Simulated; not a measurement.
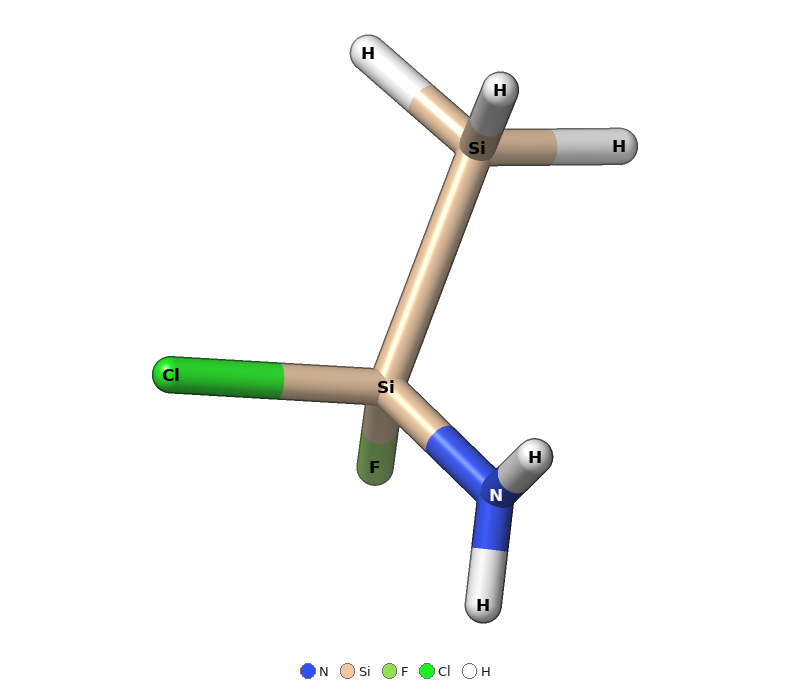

Starting geometry of the run.

Input file:

```yaml
crystal:
  periodic: [false, false, false]
  atoms:
    - {symbol: N, position_ang: [-0.929708, 1.467515, -0.432420]}
    - {symbol: Si, position_ang: [0.174781, 0.223516, -0.756286]}
    - {symbol: F, position_ang: [-0.299438, -0.449472, -2.122377]}
    - {symbol: Si, position_ang: [0.280567, -1.309380, 1.000924]}
    - {symbol: Cl, position_ang: [2.096264, 0.871233, -1.146022]}
    - {symbol: H, position_ang: [-1.226992, 2.094382, -1.164627]}
    - {symbol: H, position_ang: [-0.936684, 1.920053, 0.467318]}
    - {symbol: H, position_ang: [0.563108, -0.559491, 2.254934]}
    - {symbol: H, position_ang: [1.373875, -2.282969, 0.754963]}
    - {symbol: H, position_ang: [-1.012674, -2.026685, 1.146494]}
basis:
  gaussian: {orbitals: def2-SVP}
hamiltonian: {xc: {name: revPBE}, dispersion: d3bj}
md: {timestep: 2 fs, n_steps: 20, ensemble: nvt_nose_hoover, temperature: 300, initial_velocities: maxwell_boltzmann, seed: 391}
```

Command:

```sh
dft run in.yaml --threads 4 --pin off --events-out ev --progress --plain --max-ram 10444MiB
```

Output (its end):

```
mean field -32550.39784658 eV, -1196.2050574096 hartree, gradient 1.7e-5 eV, S^2 0.000000; 1 other end points of the search recorded, 0 dependent functions left out
the calculation of the forces begins
reference -32550.39789174 eV, -1196.2050590691 hartree; 33, 33 occupied and 74, 74 virtual orbitals, 1197 factors
md step    20: t =    40.00 fs  T =   191.1 K  F+E_penalty+E_count = -32550.98218854 eV  E_kin = 0.197578 eV  conserved = -32550.79384814 eV  (28 SCF iters, 3 dispersion substeps)
Total energy: -32550.98223370 eV, -1196.2265332401 hartree
Atom 0 at    -1.041219     1.501767    -0.454157 Å, force    -0.258286     0.858131    -0.694471 eV/Å
Atom 1 at     0.080049     0.239189    -0.759815 Å, force     1.739509    -0.039301     0.680612 eV/Å
Atom 2 at    -0.266582    -0.414567    -2.186803 Å, force    -0.590406    -0.538826    -0.917302 eV/Å
Atom 3 at     0.335743    -1.328138     1.037318 Å, force     0.431103     0.025406    -0.357239 eV/Å
Atom 4 at     2.147003     0.838608    -1.129191 Å, force    -0.788367    -0.080307     0.306017 eV/Å
Atom 5 at    -1.255586     2.195957    -1.227187 Å, force     0.331367    -0.825104     1.041480 eV/Å
Atom 6 at    -0.855775     1.974403     0.438308 Å, force    -0.227740     0.204062    -0.088877 eV/Å
Atom 7 at     0.901796    -0.510801     2.210703 Å, force     0.010845    -0.412203    -0.406038 eV/Å
Atom 8 at     1.200517    -2.551731     0.568911 Å, force    -0.370334     0.914032     0.360749 eV/Å
Atom 9 at    -0.982351    -1.863034     1.477039 Å, force    -0.277692    -0.105891     0.075069 eV/Å
Dipole moment:    -0.351502     0.287297     0.330790 e Å
```

Self-consistency was reached.

Timing: the run behind this (10 atoms in its input) needed 22 s of wall time on 4 threads of Arm Neoverse V2. The host was shared, so the time is rough. The program was a development build.
